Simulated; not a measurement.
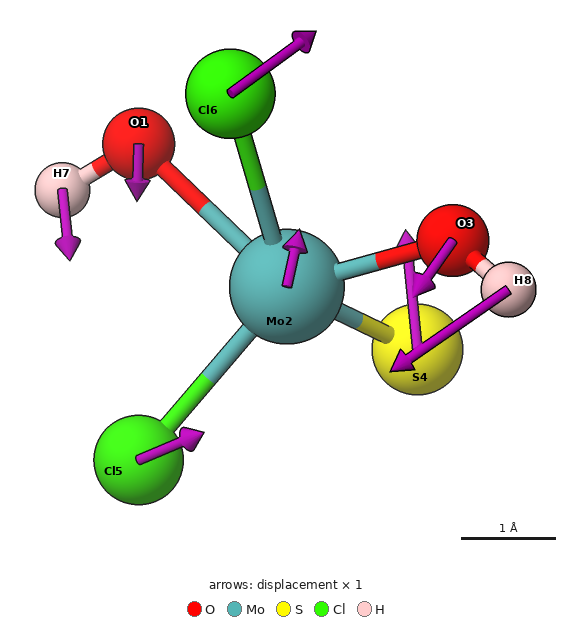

A relaxation of MoH$_{2}$SO$_{2}$Cl$_{2}$ (coarse preliminary run). The starting structure is drawn; purple arrows show the displacements, at their true length. The two geometries are superimposed by the best rigid fit.

A ball-and-stick model, seen at a tilt.

The start comes from a force field.

Method: RKS PBE-D4/def2-SVP. Set-up: force threshold 0.03 eV/Å; at most 200 steps.

Describe the change and its energy.

Answer. The atom that moves furthest after the best rigid fit is H8 (1.56 Å). Largest moves by element: H 1.56 Å, S 1.40 Å, Cl 1.31 Å, O 0.82 Å, Mo 0.66 Å. Some distances before and after: O1–Cl6 2.297 → 3.057 Å, O1–Mo2 2.298 → 1.873 Å, Mo2–Cl6 2.525 → 2.287 Å, Mo2–O3 1.979 → 1.873 Å. Among the angles between lasting bonds that change: O3–Mo2–Cl5 143.9° → 78.4°, O1–Mo2–Cl6 56.7° → 94.1°, S4–Mo2–Cl6 140.8° → 106.1°. The energy falls by 488.1 kJ/mol in 22 accepted moves (24 points after the start). The largest force component goes from 3.1 to 0.0099 eV/Å. The line search rejected the trial steps at points 19, 21 of the run, counted from 0. Cost: 49 s on 4 threads of Arm Neoverse V2, on a shared host.
